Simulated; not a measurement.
## The perfect Ca wire of staggered 4-rings about a central row

What gap, if any, does the Ca wire of staggered 4-rings about a central row have, and how does it change with the functional and under strain?

Method: DFT PBE, plane waves, PAW; relaxation of a wire's period, in the first sound run; inputs show where later runs differ.

## Step 1: The starting structure

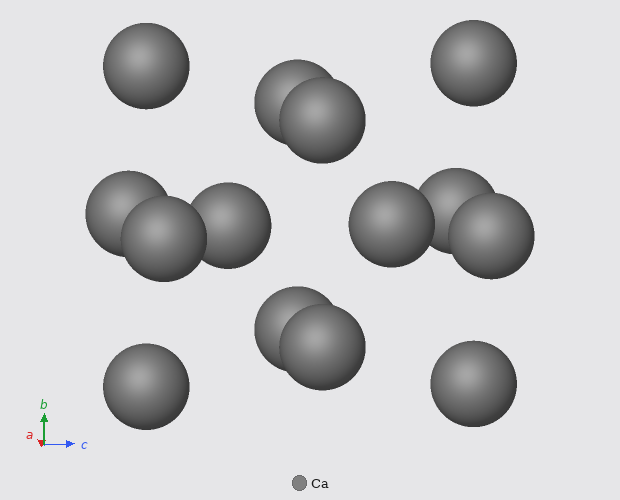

Start, viewed from the side, with the c axis across the page; calcium grey. Some periodic images of atoms are drawn too.

The cell holds 10 atoms: 10 Ca. Its edges and angles: a = 13.334 Å, b = 13.334 Å, c = 6.689 Å, α = 90.0°, β = 90.0°, γ = 90.0°. Vacuum lies along a and b. The structure's axis is c.

Structure file:

```cif
data_structure
_symmetry_space_group_name_H-M 'P 1'
_symmetry_Int_Tables_number 1
_cell_length_a 13.3340
_cell_length_b 13.3340
_cell_length_c 6.6892
_cell_angle_alpha 90.000
_cell_angle_beta 90.000
_cell_angle_gamma 90.000
_cell_volume 1189.32
loop_
_atom_site_label
_atom_site_type_symbol
_atom_site_fract_x
_atom_site_fract_y
_atom_site_fract_z
_atom_site_occupancy
Ca1 Ca 0.25499 0.49999 0.00000 1
Ca2 Ca 0.49999 0.74499 0.00000 1
Ca3 Ca 0.49999 0.25499 0.00000 1
Ca4 Ca 0.74499 0.49999 0.00000 1
Ca5 Ca 0.49999 0.49999 0.25000 1
Ca6 Ca 0.32675 0.67323 0.50000 1
Ca7 Ca 0.32675 0.32675 0.50000 1
Ca8 Ca 0.67323 0.67323 0.50000 1
Ca9 Ca 0.67323 0.32675 0.50000 1
Ca10 Ca 0.49999 0.49999 0.75000 1
```

## Step 2: Relaxing the period

Band widths follow the bond lengths, so the wire is relaxed first. The atoms and the third cell vector are free; the box across stays fixed as vacuum. A Fermi-Dirac smearing is set since the result may be a metal. The pressure printed is a third of the stress's trace over the whole box, vacuum included; only the stress along the axis is relaxed.

Contents of input.yaml:

```yaml
crystal:
  lattice:
    - [13.334, 0.0, 0.0]
    - [0.0, 13.334, 0.0]
    - [0.0, 0.0, 6.68923015]
  atoms:
    - { symbol: Ca, position: [0.254987251, 0.4999875, 0.0] }
    - { symbol: Ca, position: [0.4999875, 0.74498775, 0.0] }
    - { symbol: Ca, position: [0.4999875, 0.254987251, 0.0] }
    - { symbol: Ca, position: [0.74498775, 0.4999875, 0.0] }
    - { symbol: Ca, position: [0.4999875, 0.4999875, 0.25] }
    - { symbol: Ca, position: [0.326746162, 0.673228838, 0.5] }
    - { symbol: Ca, position: [0.326746162, 0.326746162, 0.5] }
    - { symbol: Ca, position: [0.673228838, 0.673228838, 0.5] }
    - { symbol: Ca, position: [0.673228838, 0.326746162, 0.5] }
    - { symbol: Ca, position: [0.4999875, 0.4999875, 0.75] }
kpoints:
  mp_grid: { grid: [1, 1, 12] }
scf:
  occupations: { method: fermi_dirac, width: 0.05 }
hamiltonian:
  xc: pbe
relax:
  cell: { fix: [a, b, alpha, beta, gamma] }
  max_steps: 60
```

Run with:

```sh
dft run input.yaml --threads 4 --pin off --max-ram 16384MiB --backend cpu --events-out ev --progress --plain --runs-dir out
```

Numbers of over 12 decimals in the logs are rounded to 6 here.

Output:

```text
Engine: dft, x86_64-unknown-linux-gnu
Pseudopotentials: kind: paw
Pseudopotential: Ca, paw, valence charge 10, recommended cutoff 420 eV (normal), Ca.paw
Functional definition: PBE
  parameter kappa = 0.804
  parameter beta = 0.066725
  exchange = pbe_x(kappa = kappa, mu = beta*pi^2/3)
  correlation = pbe_c(beta = beta)
Crystal: 10 atoms, lattice volume = 1189.315 Å³
Basis set: ecut = 420 eV, 23179 PW (Γ), exchange–correlation on 180×180×90 points (8 copies of the dense FFT grid, shifted against one another)
Bands: 60, of which v1, the nominal top of the filled ones, is band 50 counted from 1 (49 counted from 0)
Symmetry: 16 space group operations
Space group: P4/mmm (ITA 123), of the structure as read, at distance tolerance 1.1e-4 Å
k-points: 7 of 12
Non-local potential: Ca, projectors of the file, l = 0: 3, l = 1: 2, l = 2: 2
PAW form: soft (Blöchl's): semilocal exchange-correlation on the pseudo side does not see the compensation charge
PAW one-centre angular grid: Ca, 110 points (default); XC on 64 Gauss nodes
Initial density: superposition of atomic densities (neutral atoms: chi_scale 0, normalization atom), corrected by the library's trained network
Initial wavefunctions: pseudopotential atomic-orbital guess
Functional: x = pbe(κ = 0.804, μ = 0.219515), c = pbe(β = 0.066725)
SCF iter   1: F=—  HF=-18162.544217 eV  |F-HF|=—  |Δ(HF+E_count)|=         —  Δρ=1.56e-3  dr2=3.23e-1  ethr=1.77e-3  ⟨swp⟩=16.0  Hψ=2385  notcnv=0
preconditioner: auto → LDOS  [metal: Δε(μ)=0.078 eV  Ē_g=1.757 eV  σ=0.050 eV  W_gap=0.37  n_scr=118 (ndim 8)  ℏωp=4.8 eV  f_vac=0.452  D(μ)=7.83/eV (n_scr^D=30)  β→1.0]
SCF iter   2: F=—  HF=-18162.536570 eV  |F-HF|=—  |Δ(HF+E_count)|=   7.65e-3  Δρ=9.72e-4  dr2=8.03e-2  ethr=3.23e-4  ⟨swp⟩=5.0  Hψ=718  notcnv=0
SCF iter   3: F=—  HF=-18162.529032 eV  |F-HF|=—  |Δ(HF+E_count)|=   7.54e-3  Δρ=3.88e-4  dr2=6.54e-3  ethr=8.03e-5  ⟨swp⟩=3.6  Hψ=1022  notcnv=0
SCF iter   4: F=—  HF=-18162.528735 eV  |F-HF|=—  |Δ(HF+E_count)|=   2.97e-4  Δρ=1.03e-4  dr2=2.67e-4  ethr=6.54e-6  ⟨swp⟩=2.1  Hψ=707  notcnv=0
SCF iter   5: F=—  HF=-18162.528791 eV  |F-HF|=—  |Δ(HF+E_count)|=   5.55e-5  Δρ=2.29e-5  dr2=1.28e-5  ethr=2.67e-7  ⟨swp⟩=2.9  Hψ=734  notcnv=0
SCF iter   6: F=—  HF=-18162.528601 eV  |F-HF|=—  |Δ(HF+E_count)|=   1.90e-4  Δρ=6.94e-6  dr2=1.57e-6  ethr=1.28e-8  ⟨swp⟩=3.3  Hψ=772  notcnv=0
SCF iter   7: F=—  HF=-18162.528601 eV  |F-HF|=—  |Δ(HF+E_count)|=   2.31e-7  Δρ=3.35e-6  dr2=2.48e-7  ethr=1.57e-9  ⟨swp⟩=2.1  Hψ=720  notcnv=0
SCF iter   8: F=-18162.528601 eV  HF=-18162.528601 eV  |F-HF|=2.13e-9  |Δ(HF+E_count)|=   6.96e-9  Δρ=7.71e-7  dr2=1.23e-8  ethr=1.00e-10  ⟨swp⟩=6.4  Hψ=1324  notcnv=0
SCF 1 converged in 8 iterations: F = -18162.528601 eV  dr2 = 1.23e-8
  greatest PAW one-centre occupation: 0.996 electrons in one spin orbital (limit 2), on the Ca atom at site 9 (counted from 0), in its partial waves of l = 0
relax step   1: F+E_penalty+E_count = -18162.52860149 eV  Δ(F+E_penalty+E_count) = +0.000e0 eV  max|allowed force component| = 2.207e-1 eV/Å  Δτ_max = 0.0000 Å  P = -0.414 GPa  Ω = 1189.315 Å³  fix = [a, b, alpha, beta, gamma]  reactions: a -0.582, b -0.582 GPa  (8 SCF iters, dr2 threshold 1.00e-7 eV, accepted)
Crystal: 10 atoms, lattice volume = 1197.321 Å³
Basis set: ecut = 420 eV, 23363 PW (Γ), exchange–correlation on 180×180×90 points (8 copies of the dense FFT grid, shifted against one another)
Initial density: handed on by an earlier stage of this run
Initial wavefunctions: those handed on with the density
iter 1 solved again at ethr=1.11e-4 eV; its pass at ethr=3.10e-3 eV (dr2=1.11e-1 eV) is discarded
SCF iter   1: F=—  HF=-18162.658949 eV  |F-HF|=—  |Δ(HF+E_count)|=         —  Δρ=1.42e-3  dr2=1.88e-1  ethr=1.11e-4  ⟨swp⟩=2.3  Hψ=2142  notcnv=0
eigensolver tolerance schedule calibrated: the retry pair's looser diagonalisation under-reported the residual by θ = 0.41 (0.28/decade); ethr = c·dr2/N_el runs at the constant in force after the calibration composes with the one it found (an armed cap, an earlier calibration), c = 1.2e-2
preconditioner: auto → LDOS  [metal: Δε(μ)=0.119 eV  Ē_g=1.810 eV  σ=0.050 eV  W_gap=0.49  n_scr=118 (ndim 8)  ℏωp=4.8 eV  f_vac=0.462  D(μ)=7.39/eV (n_scr^D=30)  β→1.0]
SCF iter   2: F=—  HF=-18162.652676 eV  |F-HF|=—  |Δ(HF+E_count)|=   6.27e-3  Δρ=9.24e-4  dr2=1.09e-1  ethr=2.35e-5  ⟨swp⟩=4.4  Hψ=986  notcnv=0
SCF iter   3: F=—  HF=-18162.640718 eV  |F-HF|=—  |Δ(HF+E_count)|=   1.20e-2  Δρ=1.90e-4  dr2=1.14e-3  ethr=1.36e-5  ⟨swp⟩=3.0  Hψ=814  notcnv=0
SCF iter   4: F=—  HF=-18162.640701 eV  |F-HF|=—  |Δ(HF+E_count)|=   1.76e-5  Δρ=8.09e-5  dr2=1.29e-4  ethr=1.42e-7  ⟨swp⟩=3.0  Hψ=839  notcnv=0
SCF iter   5: F=—  HF=-18162.640585 eV  |F-HF|=—  |Δ(HF+E_count)|=   1.16e-4  Δρ=1.23e-5  dr2=3.14e-6  ethr=1.62e-8  ⟨swp⟩=3.0  Hψ=820  notcnv=0
SCF iter   6: F=-18162.640586 eV  HF=-18162.640586 eV  |F-HF|=6.98e-8  |Δ(HF+E_count)|=   1.34e-6  Δρ=3.78e-6  dr2=3.12e-7  ethr=1.25e-10  ⟨swp⟩=5.7  Hψ=1348  notcnv=0
SCF 2 converged in 6 iterations: F = -18162.640586 eV  dr2 = 3.12e-7
relax step   2: F+E_penalty+E_count = -18162.64058614 eV  Δ(F+E_penalty+E_count) = -1.120e-1 eV  max|allowed force component| = 1.341e-1 eV/Å  Δτ_max = 0.0807 Å  P = -0.267 GPa  Ω = 1197.321 Å³  energy of the carried Pulay correction = -1.135e-4 eV  fix = [a, b, alpha, beta, gamma]  reactions: a -0.381, b -0.381 GPa  (6 SCF iters, dr2 threshold 1.00e-6 eV, accepted)
Crystal: 10 atoms, lattice volume = 1210.221 Å³
Basis set: ecut = 420 eV, 23675 PW (Γ), exchange–correlation on 180×180×90 points (8 copies of the dense FFT grid, shifted against one another)
iter 1 solved again at ethr=3.78e-4 eV; its pass at ethr=3.10e-3 eV (dr2=3.78e-1 eV) is discarded
SCF iter   1: F=—  HF=-18162.739903 eV  |F-HF|=—  |Δ(HF+E_count)|=         —  Δρ=2.23e-3  dr2=4.73e-1  ethr=3.78e-4  ⟨swp⟩=1.0  Hψ=2239  notcnv=0
eigensolver tolerance schedule calibrated: the retry pair's looser diagonalisation under-reported the residual by θ = 0.20 (0.22/decade); ethr = c·dr2/N_el runs at the constant in force after the calibration composes with the one it found (an armed cap, an earlier calibration), c = 2.1e-2
preconditioner: auto → LDOS  [metal: Δε(μ)=0.086 eV  Ē_g=1.818 eV  σ=0.050 eV  W_gap=0.40  n_scr=118 (ndim 8)  ℏωp=4.8 eV  f_vac=0.485  D(μ)=7.00/eV (n_scr^D=14)  β→1.0]
SCF iter   2: F=—  HF=-18162.732324 eV  |F-HF|=—  |Δ(HF+E_count)|=   7.58e-3  Δρ=1.59e-3  dr2=3.45e-1  ethr=9.90e-5  ⟨swp⟩=5.3  Hψ=974  notcnv=0
SCF iter   3: F=—  HF=-18162.693044 eV  |F-HF|=—  |Δ(HF+E_count)|=   3.93e-2  Δρ=2.91e-4  dr2=2.53e-3  ethr=7.22e-5  ⟨swp⟩=4.1  Hψ=885  notcnv=0
SCF iter   4: F=—  HF=-18162.693319 eV  |F-HF|=—  |Δ(HF+E_count)|=   2.75e-4  Δρ=1.39e-4  dr2=3.81e-4  ethr=5.30e-7  ⟨swp⟩=3.0  Hψ=827  notcnv=0
SCF iter   5: F=—  HF=-18162.693154 eV  |F-HF|=—  |Δ(HF+E_count)|=   1.65e-4  Δρ=2.46e-5  dr2=1.15e-5  ethr=7.97e-8  ⟨swp⟩=3.0  Hψ=760  notcnv=0
SCF iter   6: F=-18162.693157 eV  HF=-18162.693157 eV  |F-HF|=4.99e-8  |Δ(HF+E_count)|=   3.30e-6  Δρ=5.76e-6  dr2=7.16e-7  ethr=2.09e-10  ⟨swp⟩=7.1  Hψ=1577  notcnv=0
SCF 3 converged in 6 iterations: F = -18162.693157 eV  dr2 = 7.16e-7
relax step   3: F+E_penalty+E_count = -18162.69315709 eV  Δ(F+E_penalty+E_count) = -5.257e-2 eV  max|allowed force component| = 6.982e-2 eV/Å  Δτ_max = 0.1120 Å  P = -0.024 GPa  Ω = 1210.221 Å³  energy of the carried Pulay correction = -2.949e-4 eV  fix = [a, b, alpha, beta, gamma]  reactions: a -0.059, b -0.059 GPa  (6 SCF iters, dr2 threshold 1.00e-6 eV, accepted)
[...]
relax step   4: F+E_penalty+E_count = -18162.69476585 eV  Δ(F+E_penalty+E_count) = -1.609e-3 eV  max|allowed force component| = 7.345e-2 eV/Å  Δτ_max = 0.0193 Å  P = -0.064 GPa  Ω = 1210.493 Å³  energy of the carried Pulay correction = -2.987e-4 eV  fix = [a, b, alpha, beta, gamma]  reactions: a -0.106, b -0.106 GPa  (6 SCF iters, dr2 threshold 3.05e-7 eV, accepted)
[...]
relax step   5: F+E_penalty+E_count = -18162.69555567 eV  Δ(F+E_penalty+E_count) = -7.898e-4 eV  max|allowed force component| = 3.325e-3 eV/Å  Δτ_max = 0.0114 Å  P = -0.078 GPa  Ω = 1214.608 Å³  energy of the carried Pulay correction = -3.561e-4 eV  fix = [a, b, alpha, beta, gamma]  reactions: a -0.111, b -0.111 GPa  (5 SCF iters, dr2 threshold 3.37e-7 eV, accepted)
Basis set: ecut = 420 eV, 23723 PW (Γ), exchange–correlation on 180×180×96 points (8 copies of the dense FFT grid, shifted against one another)
Initial wavefunctions: pseudopotential atomic-orbital guess (no wavefunctions were taken with the density)
iter 1 solved again at ethr=1.87e-7 eV; its pass at ethr=3.10e-3 eV (dr2=1.87e-4 eV) is discarded
SCF iter   1: F=—  HF=-18162.696148 eV  |F-HF|=—  |Δ(HF+E_count)|=         —  Δρ=1.42e-5  dr2=3.86e-7  ethr=1.87e-7  ⟨swp⟩=9.4  Hψ=3967  notcnv=0
preconditioner: auto → LDOS  [metal: Δε(μ)=0.054 eV  Ē_g=1.796 eV  σ=0.050 eV  W_gap=0.26  n_scr=118 (ndim 8)  ℏωp=4.8 eV  f_vac=0.479  D(μ)=7.71/eV (n_scr^D=30)  β→1.0]
SCF iter   2: F=—  HF=-18162.695907 eV  |F-HF|=—  |Δ(HF+E_count)|=   2.41e-4  Δρ=1.94e-6  dr2=5.14e-8  ethr=3.86e-10  ⟨swp⟩=5.0  Hψ=1128  notcnv=0
SCF iter   3: F=—  HF=-18162.695907 eV  |F-HF|=—  |Δ(HF+E_count)|=   5.28e-8  Δρ=9.27e-7  dr2=3.42e-8  ethr=5.14e-11  ⟨swp⟩=2.7  Hψ=789  notcnv=0
SCF iter   4: F=—  HF=-18162.695907 eV  |F-HF|=—  |Δ(HF+E_count)|=   1.05e-9  Δρ=3.52e-7  dr2=2.46e-9  ethr=3.42e-11  ⟨swp⟩=2.0  Hψ=669  notcnv=0
SCF iter   5: F=—  HF=-18162.695907 eV  |F-HF|=—  |Δ(HF+E_count)|=   1.30e-9  Δρ=1.18e-7  dr2=2.97e-10  ethr=2.46e-12  ⟨swp⟩=3.0  Hψ=733  notcnv=0
SCF iter   6: F=-18162.695907 eV  HF=-18162.695907 eV  |F-HF|=4.37e-11  |Δ(HF+E_count)|=   1.42e-9  Δρ=3.50e-8  dr2=1.82e-11  ethr=1.00e-12  ⟨swp⟩=6.7  Hψ=1349  notcnv=0
SCF 6 converged in 6 iterations: F = -18162.695907 eV  dr2 = 1.82e-11
relax step   6: F+E_penalty+E_count = -18162.69590684 eV  Δ(F+E_penalty+E_count) = -3.512e-4 eV  max|allowed force component| = 3.299e-3 eV/Å  Δτ_max = 0.0000 Å  P = -0.078 GPa  Ω = 1214.608 Å³  fix = [a, b, alpha, beta, gamma]  reactions: a -0.112, b -0.112 GPa  stress off target by 9.89e-3 GPa on what of the cell is left free  SCF on the basis re-selected at this cell (its energy is not comparable with the rows above)  (6 SCF iters)
basis re-selected at this cell: Δ(F+E_penalty+E_count) = -3.512e-4 eV, ΔP = -0.000 GPa vs the last step (what re-selecting the basis moved, of the pressure what is left beyond the Pulay correction that the steps carried, after the strain that the cell walked since its last selection, with what the two solves' SCF thresholds leave and, on support functions, any second-order correction that the steps lacked; it is no measure of the basis error at this ecutwfc). The dense FFT grid was sized anew with the basis: this SCF ran on 90×90×48 points, the steps before it on 90×90×45, so part of this shift can come from that change (see relax.cell in the input reference). [rest of the remark cut]
SCF converged after 6 iterations
Free energy (F): -18162.695907 eV
Harris-Foulkes:  -18162.695907 eV  (|F-HF|=4.37e-11)
Internal energy: -18162.632250 eV  (E = F + TS)
E sigma→0 (E₀):  -18162.664078 eV
Entropy (-TS):   -0.063657 eV (-6.366 meV/atom)
Fermi energy:    0.235309 eV
--- Per-component energies (eV) ---
  E_band       = -2264.208687
  E_kinetic    = 2748.900748
  E_local      = -20420.935661  (includes V_loc(G=0)·N_el)
  E_nonlocal   = 637.921344
  E_hartree    = 8550.114066
  E_xc         = -1352.685161
  E_vxc        = -1685.502410  (∫ρ·V_xc dr)
  E_paw        = -8582.301344  (= ΣΔE_a)
  E_vpaw       = -644.820701  (= ΣTr[D̂ρ^β])
  E_aug_tail   = -0.000061  (compensation charges beyond the density's cutoff)
  E_ewald      = 256.353819
  E_smearing   = -0.063657  (= −TS)
  E_closure    = 0.000000  (closes the sum)
  Σ components = -18162.695907   (vs F -18162.695907, Δ=0.00e0)
--- Forces (eV/Å), atoms counted from 1 ---
  atom   1  Ca     0.00018174     0.00000000     0.00000000
  atom   2  Ca     0.00000000    -0.00018174     0.00000000
  atom   3  Ca     0.00000000     0.00018174     0.00000000
  atom   4  Ca    -0.00018174     0.00000000     0.00000000
  atom   5  Ca    -0.00000000     0.00000000    -0.00292372
  atom   6  Ca     0.00329890    -0.00329890     0.00000000
  atom   7  Ca     0.00329890     0.00329890     0.00000000
  atom   8  Ca    -0.00329890    -0.00329890     0.00000000
  atom   9  Ca    -0.00329890     0.00329890     0.00000000
  atom  10  Ca     0.00000000     0.00000000     0.00292372
  max |Σ_I F_I| component: 1.30e-18 eV/Å
--- Stress (GPa, compression-positive) ---
       -0.111602       0.000000       0.000000
        0.000000      -0.111602       0.000000
        0.000000       0.000000      -0.009887
  P = ⅓ Tr σ = -0.0777 GPa (-0.777 kbar)
--- Relaxed structure (5 steps of the walk, 5 accepted, 1 SCFs on fresh bases) ---
  F+E_penalty+E_count = -18162.69590684 eV   max|allowed force component| = 3.299e-3 eV/Å   (the final SCF, on the basis selected at the relaxed cell)
  cell:  # Å, volume = 1214.6082 Å³
    - [13.334, 0.0, 0.0]
    - [0.0, 13.334, 0.0]
    - [0.0, 0.0, 6.831488]
  atoms:
    - { symbol: Ca, position: [0.267046, 0.4999875001, 0.0] }
    - { symbol: Ca, position: [0.4999875001, 0.732929, 0.0] }
    - { symbol: Ca, position: [0.4999875001, 0.267046, 0.0] }
    - { symbol: Ca, position: [0.732929, 0.4999875001, 0.0] }
    - { symbol: Ca, position: [0.4999875001, 0.4999875001, 0.249253] }
    - { symbol: Ca, position: [0.336183, 0.663792, 0.500000] }
    - { symbol: Ca, position: [0.336183, 0.336183, 0.500000] }
    - { symbol: Ca, position: [0.663792, 0.663792, 0.500000] }
    - { symbol: Ca, position: [0.663792, 0.336183, 0.500000] }
    - { symbol: Ca, position: [0.4999875001, 0.4999875001, 0.750747] }
```

The job ended after 43 s (4 threads of Intel Xeon 6975P-C (Granite Rapids), shared host; peak memory 2 GiB; 2.7 min of CPU time).

Step by step:

| step | energy less that of the first step (eV) | largest force component (eV/Å) | pressure (GPa) | volume (Å³) |
| --- | --- | --- | --- | --- |
| 1 | 0.0000 | 0.2207 | -0.41 | 1189.32 |
| 2 | -0.1120 | 0.1341 | -0.27 | 1197.32 |
| 3 | -0.1646 | 0.0698 | -0.02 | 1210.22 |
| 4 | -0.1662 | 0.0734 | -0.06 | 1210.49 |
| 5 | -0.1670 | 0.0033 | -0.08 | 1214.61 |
| 6* | -0.1673 | 0.0033 | -0.08 | 1214.61 |

Relaxation steps marked * repeat the geometry before them on a plane-wave basis chosen anew for their cell, so energy and pressure can jump there.

The run keeps the 16 symmetry operations that it works with, so distortions that break them were not tested.

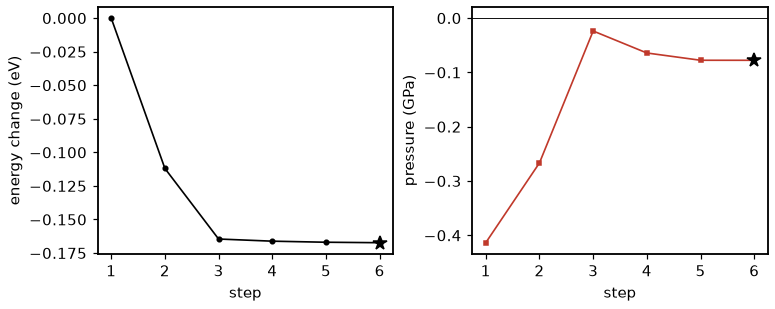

Energy and pressure along the relaxation. Stars mark steps on a basis chosen anew.

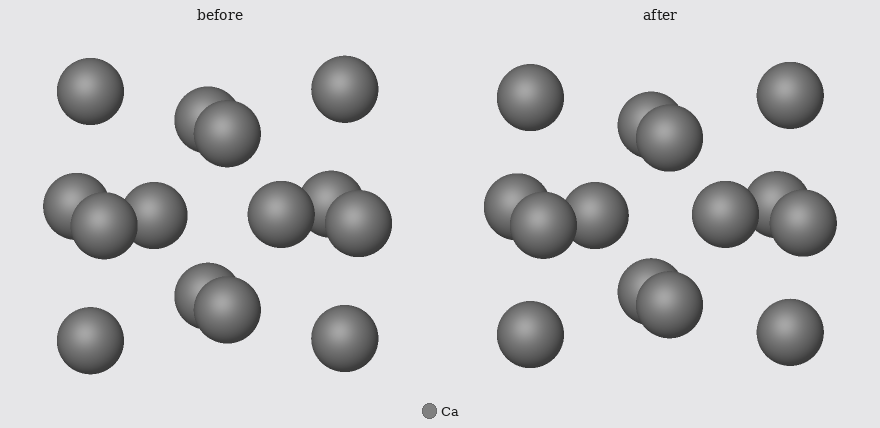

Before and after, at one scale.

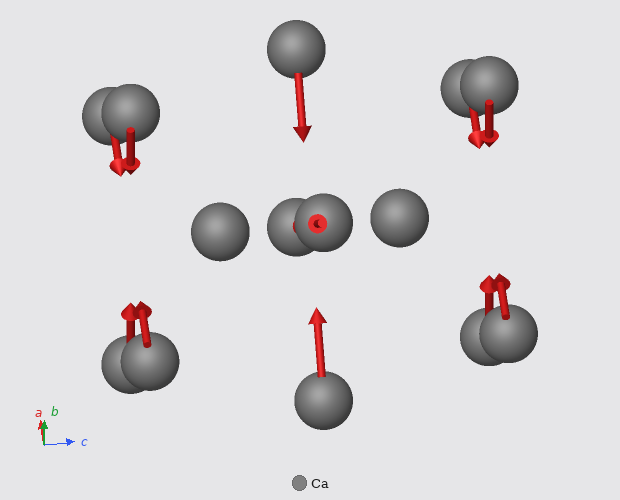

Displacements in the relaxation, exaggerated, measured against the changing cell; the longest in the cell stands for 0.18 Å. Some periodic images of atoms are drawn too.

| cell as run | before | after | change |
| --- | --- | --- | --- |
| c (Å) | 6.689 | 6.831 | +2.1 % |

The atoms that moved most (Å, along periodic axes as changes of fractional coordinates times the final cell, across vacuum about the mean position):

| atom | dx | dy | dz | length |
| --- | --- | --- | --- | --- |
| Ca7 | 0.126 | 0.126 | 0.000 | 0.178 |
| Ca6 | 0.126 | -0.126 | 0.000 | 0.178 |
| Ca9 | -0.126 | 0.126 | 0.000 | 0.178 |
| Ca8 | -0.126 | -0.126 | 0.000 | 0.178 |
| Ca2 | 0.000 | -0.161 | 0.000 | 0.161 |
| Ca4 | -0.161 | 0.000 | 0.000 | 0.161 |
| Ca1 | 0.161 | 0.000 | 0.000 | 0.161 |
| Ca3 | 0.000 | 0.161 | 0.000 | 0.161 |

This step gave:

| Property | Result |
| --- | --- |
| energy at zero smearing | -18162.6641 eV |
| cell length along the wire | 6.831 Å |

The cell's length comes to 6.831 Å with spin left out.

[end of part 1 of 3]

[Logs are printed without paths, hosts, clocks, repeated set-up lines and the standing remarks that a program may print on its own settings, such as how far it seeks lower states.]

[Hosts, paths, dates, database ids (printed as entryN), source tags and the programs' standing remarks are cut or masked in the printed files.]
